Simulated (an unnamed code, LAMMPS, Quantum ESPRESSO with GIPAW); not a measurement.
# Si3Al4Li2H2O14: from melt to NMR spectrum, part 2 of 3

LAMMPS, the unnamed code and Quantum ESPRESSO with GIPAW; PBE.

So far. Step 1 (A classical quench): After the quench: 2 Li replaced by H on a nearby anion, under-bonded ones first and one H each.

## (2) DFT relaxation (continued)

Level of this step: DFT, PBE-D3(BJ), plane waves, PAW, scalar-relativistic, relaxation; PAW set soft_1 (unnamed code).

Step by step:

```csv
step,energy less that of the first step (eV),largest force component (eV/Å),pressure (GPa),volume (Å³)
1,0.0000,3.8141,8.27,309.58
2,-1.0015,2.1369,4.09,316.18
3,-1.5562,0.6404,-0.66,321.36
4,-1.4440,4.7261,0.34,318.55
5,-1.6438,0.2055,-0.25,319.40
6,-1.7160,0.2507,-0.23,316.06
7,-1.7684,0.2040,-0.14,312.74
8,-1.8128,0.2623,-0.09,308.46
9,-1.8261,0.1298,0.18,307.80
10,-1.8284,0.2842,0.08,308.11
11,-1.8298,0.2737,0.12,308.05
12,-1.8287,0.2873,-0.20,308.84
13,-1.8345,0.0459,0.00,308.27
14,-1.8358,0.0462,0.00,307.99
15,-1.8380,0.0316,0.02,307.44
16*,-1.8679,0.0316,0.16,307.44
17,-1.8706,0.0369,-0.04,308.51
18*,-1.8729,0.0368,-0.03,308.51
```

Relaxation steps marked * repeat the geometry before them on a plane-wave basis chosen anew for their cell, so energy and pressure can jump there. Relaxation step 4 was tried and not accepted.

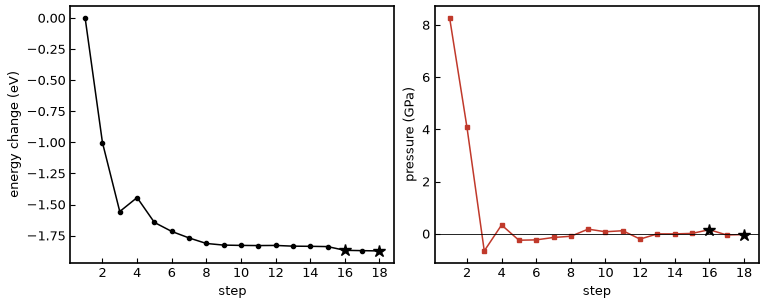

Energy and pressure along the relaxation. Stars mark steps on a basis chosen anew.

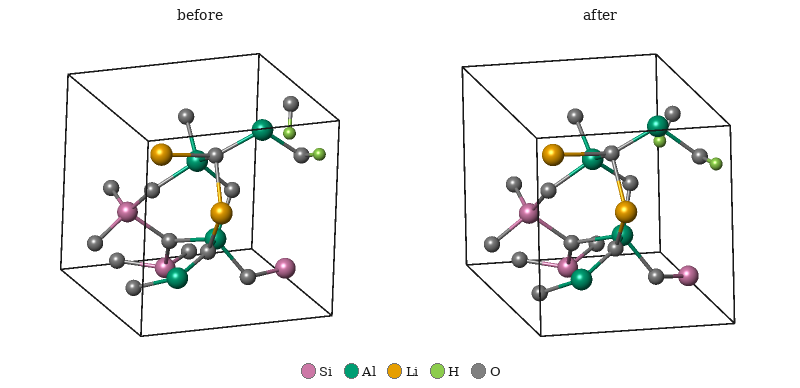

Before and after, at one scale.

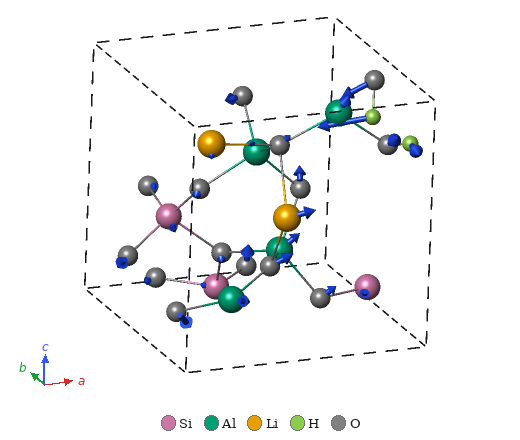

Displacements in the relaxation, exaggerated, measured against the changing cell; the longest in the cell stands for 0.87 Å.

```csv
cell as run,before,after,change
a (Å),6.765,6.926,+2.4 %
b (Å),6.765,6.562,-3.0 %
c (Å),6.765,6.836,+1.1 %
α (°),90.00,86.38,-4.0 %
β (°),90.00,95.36,+6.0 %
γ (°),90.00,88.20,-2.0 %
volume (Å³/atom),12.38,12.34,-0.3 %
```

The atoms that moved most (Å, as changes of fractional coordinates times the final cell):

```
atom      dx      dy      dz  length
 H10  -0.778   0.343  -0.204   0.875
 O24  -0.410   0.174  -0.270   0.521
 O20   0.314   0.214  -0.330   0.503
 H11  -0.072  -0.489   0.001   0.494
 O15  -0.022  -0.378   0.231   0.444
 O25  -0.043  -0.143   0.344   0.375
 Li9   0.283  -0.132   0.107   0.330
 O21   0.262  -0.100   0.170   0.328
```

The relaxed structure:

```cif
data_structure
_symmetry_space_group_name_H-M 'P 1'
_symmetry_Int_Tables_number 1
_cell_length_a 6.9264
_cell_length_b 6.5618
_cell_length_c 6.8363
_cell_angle_alpha 86.382
_cell_angle_beta 95.361
_cell_angle_gamma 88.202
_cell_volume 308.51
loop_
_atom_site_label
_atom_site_type_symbol
_atom_site_fract_x
_atom_site_fract_y
_atom_site_fract_z
_atom_site_occupancy
Si1 Si 0.44928 0.80811 0.02748 1
Si2 Si 0.21104 0.68692 0.35923 1
Si3 Si 0.95230 0.49372 0.06557 1
Al4 Al 0.46931 0.48727 0.68802 1
Al5 Al 0.25892 0.11470 0.22866 1
Al6 Al 0.59256 0.42873 0.31777 1
Al7 Al 0.68402 0.15399 0.96094 1
Li8 Li 0.15067 0.18017 0.84102 1
Li9 Li 0.46812 0.04027 0.58289 1
H10 H 0.84561 0.56131 0.72859 1
H11 H 0.90455 0.95216 0.82920 1
O12 O 0.40724 0.63456 0.21631 1
O13 O 0.47473 0.24011 0.80652 1
O14 O 0.66986 0.51105 0.54593 1
O15 O 0.87665 0.09993 0.81591 1
O16 O 0.25954 0.95960 0.02376 1
O17 O 0.46457 0.70043 0.82720 1
O18 O 0.74352 0.38096 0.11571 1
O19 O 0.22454 0.92247 0.42015 1
O20 O 0.11541 0.31122 0.09795 1
O21 O 0.47130 0.20501 0.33935 1
O22 O 0.00606 0.66138 0.22539 1
O23 O 0.24768 0.51344 0.53464 1
O24 O 0.93046 0.60377 0.84564 1
O25 O 0.64468 0.92423 0.09252 1
```

## (3) Electric field gradients

Nuclei with spin above ½ feel the field gradient, which sets the width and offset of their lines. It is a ground-state property, so one SCF run gives it.

This step: DFT, PBE, plane waves, PAW, scalar-relativistic, field gradients; PAW set soft_1, on the relaxed atoms.

input.yaml reads:

```yaml
crystal:
  lattice:
    - [6.91794819, 0.11095841, -0.32361896]
    - [0.11095841, 6.55736115, 0.21420107]
    - [-0.32361896, 0.21420107, 6.82524407]
  atoms:
    - { symbol: Si, position: [0.44927777, 0.80811097, 0.02748484] }
    - { symbol: Si, position: [0.21103671, 0.68692095, 0.35922677] }
[... 17 atom lines left out ...]
    - { symbol: O, position: [0.11540851, 0.31122179, 0.09795451] }
    - { symbol: O, position: [0.47130432, 0.2050132, 0.3393477] }
    - { symbol: O, position: [0.00606499, 0.66138421, 0.22538865] }
    - { symbol: O, position: [0.24767821, 0.51344494, 0.53463875] }
    - { symbol: O, position: [0.93045749, 0.60377003, 0.84563664] }
    - { symbol: O, position: [0.64467738, 0.92422937, 0.092522] }
  symmetry: { detect: false }
kpoints:
  mp_grid: { grid: [2, 2, 2] }
scf:
  occupations: { method: fixed }
hamiltonian:
  xc: pbe
  pseudopotentials: { kind: paw, frozen_core: stored, paw: { folder: soft_1 } }
output:
  forces: true
  stress: true
  efg:
    quadrupole_moments_barn: { Al: 0.1466, Li: -0.0401, H: 0.00285783, O: -0.02558 }
  write_density: true
  write_potential: true
  elf: true
  volumetric_format: npy
```

Command:

```console
dft run input.yaml --threads 4 --pin off --max-ram 14336MiB --backend cpu --events-out ev --progress --plain --runs-dir out
```

Numbers of over 12 decimals in the logs are rounded to 6 here.

Output:

```text
[... set-up, SCF cycles and energies left out ...]
--- PAW observables at the nuclei: V_zz in 10²¹ V/m², potentials from the cell's mean, atoms counted from 1 ---
  atom   1  Si V_zz =    +4.063361   η = 0.2845   by run symmetry: not_imposed
            electrostatic potential = -1354.593174 V   contact ρ = none
  atom   2  Si V_zz =    +4.987471   η = 0.5541   by run symmetry: not_imposed
            electrostatic potential = -1353.806878 V   contact ρ = none
  atom   3  Si V_zz =    +2.575163   η = 0.9859   by run symmetry: not_imposed
            electrostatic potential = -1353.836966 V   contact ρ = none
  atom   4  Al V_zz =    +1.137336   η = 0.7561   by run symmetry: not_imposed   C_q = +4.0316 MHz
            electrostatic potential = -1226.139742 V   contact ρ = none
  atom   5  Al V_zz =    +3.433936   η = 0.3588   by run symmetry: not_imposed   C_q = +12.1725 MHz
            electrostatic potential = -1225.530382 V   contact ρ = none
  atom   6  Al V_zz =    -3.634334   η = 0.8436   by run symmetry: not_imposed   C_q = -12.8829 MHz
            electrostatic potential = -1225.128938 V   contact ρ = none
  atom   7  Al V_zz =    +2.559561   η = 0.3589   by run symmetry: not_imposed   C_q = +9.0731 MHz
            electrostatic potential = -1225.228771 V   contact ρ = none
  atom   8  Li V_zz =    -0.205100   η = 0.4106   by run symmetry: not_imposed   C_q = +0.1989 MHz
            electrostatic potential = -166.740116 V   contact ρ = none
  atom   9  Li V_zz =    +0.246274   η = 0.3336   by run symmetry: not_imposed   C_q = -0.2388 MHz
            electrostatic potential = -166.306234 V   contact ρ = none
  atom  10  H  V_zz =    +2.714190   η = 0.0693   by run symmetry: not_imposed   C_q = +0.1876 MHz
            electrostatic potential = -36.106071 V   contact ρ = none
  atom  11  H  V_zz =    +3.914655   η = 0.0600   by run symmetry: not_imposed   C_q = +0.2705 MHz
            electrostatic potential = -36.772436 V   contact ρ = none
  atom  12  O  V_zz =    -8.662661   η = 0.5749   by run symmetry: not_imposed   C_q = +5.3580 MHz
            electrostatic potential = -617.272846 V   contact ρ = none
  atom  13  O  V_zz =    -3.581844   η = 0.6000   by run symmetry: not_imposed   C_q = +2.2154 MHz
            electrostatic potential = -619.189897 V   contact ρ = none
  atom  14  O  V_zz =    -4.782934   η = 0.5955   by run symmetry: not_imposed   C_q = +2.9583 MHz
            electrostatic potential = -619.700046 V   contact ρ = none
  atom  15  O  V_zz =   +12.457628   η = 0.4539   by run symmetry: not_imposed   C_q = -7.7053 MHz
            electrostatic potential = -618.928997 V   contact ρ = none
  atom  16  O  V_zz =    +4.976301   η = 0.8818   by run symmetry: not_imposed   C_q = -3.0779 MHz
            electrostatic potential = -619.041311 V   contact ρ = none
  atom  17  O  V_zz =    +6.688937   η = 0.7090   by run symmetry: not_imposed   C_q = -4.1373 MHz
            electrostatic potential = -619.007840 V   contact ρ = none
  atom  18  O  V_zz =    -7.757776   η = 0.2526   by run symmetry: not_imposed   C_q = +4.7984 MHz
            electrostatic potential = -617.274306 V   contact ρ = none
  atom  19  O  V_zz =    +6.439100   η = 0.4061   by run symmetry: not_imposed   C_q = -3.9827 MHz
            electrostatic potential = -618.585684 V   contact ρ = none
  atom  20  O  V_zz =    +7.402795   η = 0.4069   by run symmetry: not_imposed   C_q = -4.5788 MHz
            electrostatic potential = -618.663718 V   contact ρ = none
  atom  21  O  V_zz =    +3.742267   η = 0.7766   by run symmetry: not_imposed   C_q = -2.3147 MHz
            electrostatic potential = -619.554160 V   contact ρ = none
  atom  22  O  V_zz =    +9.072220   η = 0.4059   by run symmetry: not_imposed   C_q = -5.6114 MHz
            electrostatic potential = -618.175937 V   contact ρ = none
  atom  23  O  V_zz =    +6.154473   η = 0.6635   by run symmetry: not_imposed   C_q = -3.8067 MHz
            electrostatic potential = -619.083877 V   contact ρ = none
  atom  24  O  V_zz =   +11.538333   η = 0.5392   by run symmetry: not_imposed   C_q = -7.1367 MHz
            electrostatic potential = -618.405101 V   contact ρ = none
  atom  25  O  V_zz =    +6.377783   η = 0.7439   by run symmetry: not_imposed   C_q = -3.9448 MHz
            electrostatic potential = -619.244573 V   contact ρ = none
--- Band table (eV; the first three rows and the last of 8) ---
[...]
```

Wall time 5.8 s (4 threads of Arm Neoverse V1, shared host); peak memory 0.88 GiB.

The largest coupling is 12.9 MHz, on Al6 (Al[4]).

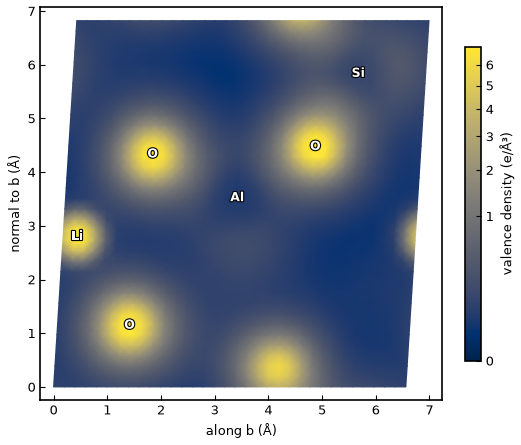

Valence density in the bc plane at fractional x = 0.449, with atoms of Si and Al and Li and O within 0.2 Å of it. It is the smooth field of the valence electrons, not physical close to the nuclei. The map starts off the cell's origin, so that atoms lie inside it. The colour scale is stretched toward low values.

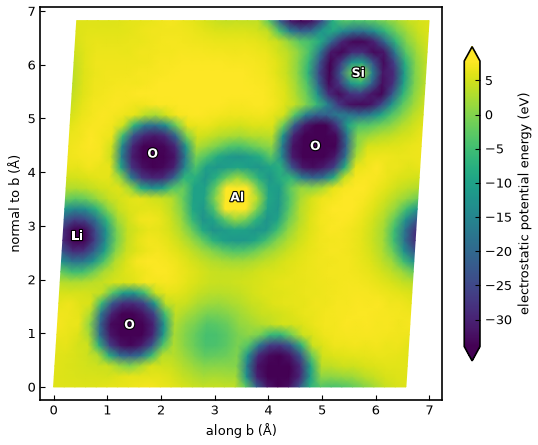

Electrostatic potential energy in the bc plane at fractional x = 0.449, with atoms of Si and Al and Li and O within 0.2 Å of it. With pseudopotentials it is smooth inside the atoms' cores, unlike the true potential. The map starts off the cell's origin, so that atoms lie inside it.

## (4) The SCF step for GIPAW

The magnetic response is built on the occupied wave functions of its own program, converged tightly since errors pass straight into the currents.

A patched development version of Quantum ESPRESSO. The PAW files were made with ld1.x from the pslibrary 1.0.0 recipes, with GIPAW reconstruction switched on.

scf.in reads:

```
&control
  calculation = 'scf'
  prefix = 'x'
  outdir = './tmp/'
  pseudo_dir = './'
/
&system
  ibrav = 0
  nat = 25
  ntyp = 5
  ecutwfc = 50
  ecutrho = 330
  nbnd = 58
  nosym = .true.
/
&electrons
  conv_thr = 1.0d-09
  mixing_beta = 0.7
  electron_maxstep = 100
/
ATOMIC_SPECIES
  Si 28.085 Si.pbe-n-kjpaw_psl.1.0.0-gipaw.UPF
  Al 26.982 Al.pbe-n-kjpaw_psl.1.0.0-gipaw.UPF
  Li 6.940 Li.pbe-sl-kjpaw_psl.1.0.0-gipaw.UPF
  H 1.008 H.pbe-kjpaw_psl.1.0.0-gipaw.UPF
  O 15.999 O.pbe-n-kjpaw_psl.1.0.0-gipaw.UPF
CELL_PARAMETERS angstrom
  6.91794819 0.11095841 -0.32361896
  0.11095841 6.55736115 0.21420107
  -0.32361896 0.21420107 6.82524407
ATOMIC_POSITIONS crystal
  Si 0.44927777 0.80811097 0.02748484
  Si 0.21103671 0.68692095 0.35922677
  Si 0.95229542 0.49371794 0.06557005
  Al 0.46931086 0.48726721 0.68802055
  Al 0.25891666 0.11470345 0.22866115
  Al 0.59256467 0.42873381 0.31776631
  Al 0.68402144 0.15398734 0.96094049
  Li 0.15066592 0.18017444 0.84101893
  Li 0.46812457 0.04027291 0.58288848
  H 0.84560916 0.56130966 0.72858576
  H 0.90455097 -0.04784067 0.82920190
  O 0.40723963 0.63456113 0.21631143
  O 0.47473276 0.24010529 0.80652484
  O 0.66985849 0.51104757 0.54593350
  O 0.87665189 0.09992542 0.81591358
  O 0.25953974 0.95960383 0.02375648
  O 0.46456652 0.70042858 0.82720055
  O 0.74351786 0.38096428 0.11570784
  O 0.22453508 0.92247332 0.42015130
  O 0.11540851 0.31122179 0.09795451
  O 0.47130432 0.20501320 0.33934770
  O 0.00606499 0.66138421 0.22538865
  O 0.24767821 0.51344494 0.53463875
  O 0.93045749 0.60377003 0.84563664
  O 0.64467738 0.92422937 0.09252200
K_POINTS automatic
  2 2 2 1 1 1
```

Command:

```console
mpirun -np 4 pw.x -nk 2 -in scf.in > scf.out
```

Output:

```text
bravais-lattice index     =            0
     lattice parameter (alat)  =      13.0890  a.u.
     unit-cell volume          =    2081.9508 (a.u.)^3
     number of atoms/cell      =           25
     number of atomic types    =            5
     number of electrons       =       116.00
     number of Kohn-Sham states=           58
     kinetic-energy cutoff     =      50.0000  Ry
     charge density cutoff     =     330.0000  Ry
     scf convergence threshold =      1.0E-09
     mixing beta               =       0.7000
     number of iterations used =            8  plain     mixing
     Exchange-correlation= SLA-PW-PBX-PBC
                           (   1   4   3   4   0   0   0)
[...]
Si                4.00    28.08500     Si( 1.00)
     Al                3.00    26.98200     Al( 1.00)
     Li                3.00     6.94000     Li( 1.00)
     H                 1.00     1.00800     H ( 1.00)
     O                 6.00    15.99900     O ( 1.00)

     No symmetry found
[...]
number of k points=     4
[...]
Dense  grid:   210735 G-vectors     FFT dimensions: (  75,  72,  75)

     Smooth grid:    99381 G-vectors     FFT dimensions: (  60,  60,  60)

     Check: negative core charge=   -0.000003

     Initial potential from superposition of free atoms

     starting charge     115.9799, renormalised to     116.0000
     Starting wfcs are   96 randomized atomic wfcs

     Self-consistent Calculation

     iteration #  1     ecut=    50.00 Ry     beta= 0.70
     Davidson diagonalization with overlap
     ethr =  1.00E-02,  avg # of iterations =  2.0

     total energy              =    -911.83379020 Ry
     estimated scf accuracy    <       7.12850893 Ry

     iteration #  2     ecut=    50.00 Ry     beta= 0.70
     Davidson diagonalization with overlap
     ethr =  6.15E-03,  avg # of iterations =  6.8

     total energy              =    -916.01145925 Ry
     estimated scf accuracy    <       2.43660849 Ry

     iteration #  3     ecut=    50.00 Ry     beta= 0.70
     Davidson diagonalization with overlap
     ethr =  2.10E-03,  avg # of iterations =  2.5

     total energy              =    -915.88483154 Ry
     estimated scf accuracy    <       0.73326591 Ry

     iteration #  4     ecut=    50.00 Ry     beta= 0.70
     Davidson diagonalization with overlap
     ethr =  6.32E-04,  avg # of iterations =  6.5

     total energy              =    -916.33781971 Ry
     estimated scf accuracy    <       0.17281518 Ry

     iteration #  5     ecut=    50.00 Ry     beta= 0.70
     Davidson diagonalization with overlap
     ethr =  1.49E-04,  avg # of iterations =  5.0

     total energy              =    -916.39896772 Ry
     estimated scf accuracy    <       0.00596324 Ry

     iteration #  6     ecut=    50.00 Ry     beta= 0.70
     Davidson diagonalization with overlap
     ethr =  5.14E-06,  avg # of iterations = 18.2

     total energy              =    -916.42544286 Ry
     estimated scf accuracy    <       0.07183221 Ry

[...]
total energy              =    -916.42987822 Ry
[...]
iteration # 25     ecut=    50.00 Ry     beta= 0.70
     Davidson diagonalization with overlap
     ethr =  2.17E-11,  avg # of iterations =  4.8

     total energy              =    -916.42987822 Ry
     estimated scf accuracy    <          5.0E-09 Ry

     iteration # 26     ecut=    50.00 Ry     beta= 0.70
     Davidson diagonalization with overlap
     ethr =  4.33E-12,  avg # of iterations =  9.5

     total energy              =    -916.42987822 Ry
     estimated scf accuracy    <          1.1E-09 Ry

     iteration # 27     ecut=    50.00 Ry     beta= 0.70
     Davidson diagonalization with overlap
     ethr =  9.65E-13,  avg # of iterations =  7.8

     End of self-consistent calculation
     [one-electron energies left out]

!    total energy              =    -916.42987822 Ry
     total all-electron energy =     -5824.895010 Ry
     estimated scf accuracy    <          5.6E-11 Ry

     The total energy is the sum of the following terms:
     one-electron contribution =    -314.07725267 Ry
     hartree contribution      =     216.81809755 Ry
     xc contribution           =    -144.45293821 Ry
     ewald contribution        =    -295.34868138 Ry
     one-center paw contrib.   =    -379.36910351 Ry

     convergence has been achieved in  27 iterations
[...]
JOB DONE.
```

(Part 2 of 3 ends here.)

[Banner, clock, file and message-heading lines were taken out of the pw.x and gipaw.x logs.]

[Logs are printed without paths, hosts, clocks, repeated set-up lines and the standing remarks that a program may print on its own settings, such as how far it seeks lower states.]

[Hosts, paths, dates, database ids (printed as entryN), source tags and the programs' standing remarks are cut or masked in the printed files.]

[Where a shifted k mesh is named, it is that of the shielding runs; field gradients and relaxations by the unnamed code can have run on the unshifted mesh.]

[This study's Quantum ESPRESSO runs used a patched development version (8.0dev).]
